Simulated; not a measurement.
# Calculations on BH$_{3}$OCl$_{2}$

### Relaxation

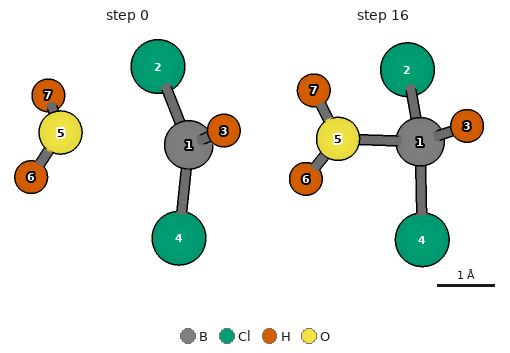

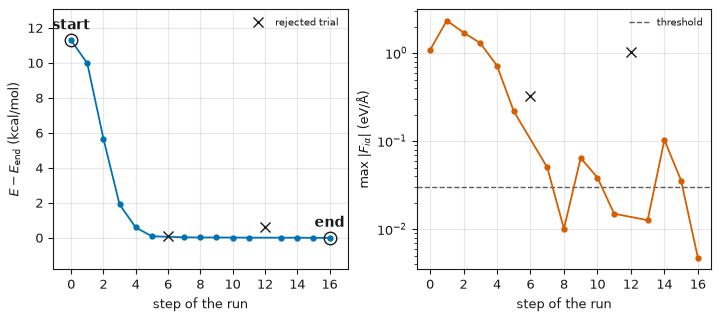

First and last geometry of a relaxation of BH3OCl2, with the history of the run. A ball-and-stick model, seen at a tilt.

The run was meant to prepare an end point of a later path (reaction) calculation, from a guessed geometry; whether the relaxed structure still is that end point isn't judged here.

All numbers below come from RKS PBE0-D4/6-31G*.

Input file:
```yaml
crystal:
  periodic: [false, false, false]
  atoms:
    - { symbol: B, position_ang: [-0.00336, 0.350202, 0.043276] }
    - { symbol: Cl, position_ang: [-0.08421, 0.601423, 1.846803] }
    - { symbol: H, position_ang: [1.063031, 0.284363, -0.469727] }
    - { symbol: Cl, position_ang: [-1.465776, 0.471857, -0.901905] }
    - { symbol: O, position_ang: [-0.025733, -2.208703, 0.492418] }
    - { symbol: H, position_ang: [-0.88948, -2.524236, 0.192015] }
    - { symbol: H, position_ang: [-0.178573, -1.936106, 1.42612] }
basis:
  gaussian: { orbitals: "6-31G*" }
hamiltonian:
  xc: pbe0
  dispersion: d4
relax:
  f_tol: 0.03
  max_steps: 50
```

Run as
```bash
dft run input.yaml --threads 1 --pin off --max-ram 2048MiB --backend cpu --events-out ev --progress --plain --runs-dir out
```

Q: What do the curves and the structures tell?

A: It converged. H6 moves most after the best rigid fit: 0.52 Å. Largest moves by element: H 0.52 Å, O 0.48 Å, B 0.46 Å, Cl 0.28 Å. Near-neighbour distances that change, for instance: B1–O5 2.598 → 1.665 Å, B1–Cl4 1.746 → 1.820 Å, O5–H7 0.985 → 0.975 Å, O5–H6 0.967 → 0.976 Å. New bonds form, among them: B1–O5 (2.60 → 1.66 Å). Bond angles that change, for instance: H3–B1–Cl4 121.6° → 115.3°, Cl2–B1–H3 118.4° → 114.1°, Cl2–B1–Cl4 119.3° → 115.3°. The energy falls by 11.3 kcal/mol in 14 accepted moves (16 points after the start). Largest force component: 1.1 eV/Å at the start, 0.0048 eV/Å at the end. The line search rejected the trial steps at points 6, 12 of the run, counted from 0. The forces were under the threshold at step 8 (counted from 0), but the run went on from there.

Limits of the set-up: the start holds two separate molecules, 2.6 Å apart at their closest, whose relative position is a soft coordinate.

### Relaxation

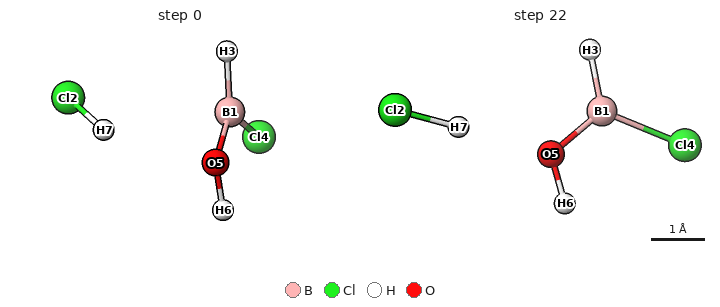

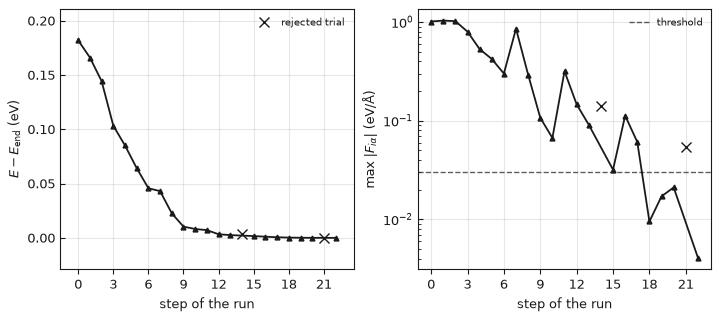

First and last geometry of a relaxation of BH$_{3}$OCl$_{2}$, with the history of the run. The picture is a ball-and-stick view, seen at a tilt.

The run was meant to prepare an end point of a later path (reaction) calculation, from a guessed geometry; whether the relaxed structure still is that end point isn't judged here.

All numbers below come from RKS PBE0-D4/6-31G* in the program.

Input
```yaml
crystal:
  periodic: [false, false, false]
  atoms:
    - { symbol: B, position_ang: [-0.077968, -0.452355, -0.410363] }
    - { symbol: Cl, position_ang: [-0.142841, 0.111961, 2.607859] }
    - { symbol: H, position_ang: [0.911234, 0.20129, -0.360001] }
    - { symbol: Cl, position_ang: [-1.542007, 0.225067, -1.125698] }
    - { symbol: O, position_ang: [-0.043718, -1.767928, -0.003879] }
    - { symbol: H, position_ang: [-0.886267, -2.222971, -0.150855] }
    - { symbol: H, position_ang: [0.197467, -1.056265, 2.071936] }
basis:
  gaussian: { orbitals: "6-31G*" }
hamiltonian:
  xc: pbe0
  dispersion: d4
relax:
  f_tol: 0.03
  max_steps: 50
```

Launched with:
```bash
dft run input.yaml --threads 1 --pin off --max-ram 2048MiB --backend cpu --events-out ev --progress --plain --runs-dir out
```

**Did the run converge, and what did it change?**

It converged. The atom that moves furthest after the best rigid fit is Cl4 (1.54 Å). Largest moves by element: Cl 1.54 Å, O 0.88 Å, H 0.65 Å, B 0.34 Å. Near-neighbour distances that change, for instance: Cl2–H7 1.330 → 1.296 Å, B1–O5 1.377 → 1.351 Å. After 20 accepted moves (22 points after the start) the energy has fallen by 0.182 eV. The largest force component goes from 1 to 0.0041 eV/Å. The line search rejected the trial steps at points 14, 21 of the run, counted from 0. The forces were under the threshold at step 18 (counted from 0), but the run went on from there. The run took 66 s on 1 thread of Arm Neoverse V1, on a shared host, peak memory 0.14 GiB.

```tsv
step	E − E(0), eV	largest force component, eV/Å	note
0	0.0000	1.0127	
1	-0.0158	1.0342	
2	-0.0375	1.0209	
3	-0.0786	0.7985	
4	-0.0968	0.5314	
5	-0.1177	0.4225	
6	-0.1362	0.3007	
7	-0.1389	0.8567	
8	-0.1593	0.2926	
9	-0.1716	0.1071	
10	-0.1738	0.0669	
11	-0.1748	0.3172	
12	-0.1786	0.1466	
13	-0.1794	0.0909	
14	-0.1786	0.1424	rejected
15	-0.1803	0.0319	
16	-0.1809	0.1127	
17	-0.1814	0.0609	
18	-0.1817	0.0095	
19	-0.1818	0.0171	
20	-0.1819	0.0211	
21	-0.1817	0.0542	rejected
22	-0.1819	0.0041
```

Limits of the set-up: the start holds two separate molecules, 2.2 Å apart at their closest, whose relative position is a soft coordinate.

### Path

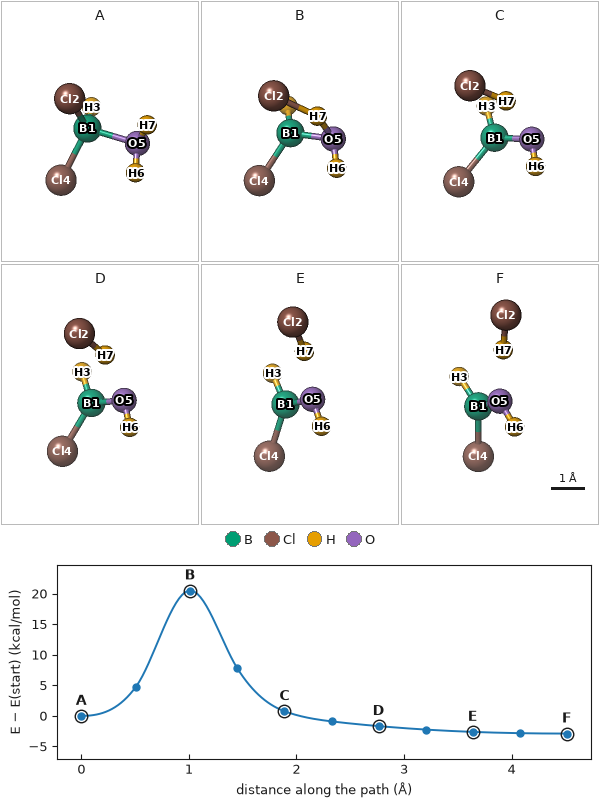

A search for the minimum-energy path of BH3OCl2 by the nudged elastic band. Images are numbered from 0 (start) to 10 (end). Frames A to F are images 0, 2, 4, 6, 8, 10. The picture is a ball-and-stick view, seen from a free direction.

The calculation used an electronic-structure code, RKS PBE0-D4/6-31G*. Settings: 9 movable images; climbing image; force threshold 0.03 eV/Å; iteration limit 55; starting path through a guess of the saddle point.

### Read off the barrier and say what moves.

Breaking: B1–Cl2 (1.83 → 2.26 at the top → 4.16 Å), O5–H7 (0.98 → 1.26 at the top → 1.90 Å). Forming: Cl2–H7 (2.56 → 1.53 at the top → 1.30 Å). The energy climbs by 20.5 kcal/mol to image 2 and then falls by 23.4 kcal/mol, so the end point sits at −2.9 kcal/mol. The band converged in 17 iterations. The largest component of the band force went from 6.9 to 0.02 eV/Å. The climbing image converged on the top of the path. Its vibrational analysis gives one imaginary mode (1158i cm⁻¹), as a transition state must have.

The run took 7.5 min on 1 thread of Arm Neoverse V1, with other jobs on the host, peak memory 0.15 GiB.
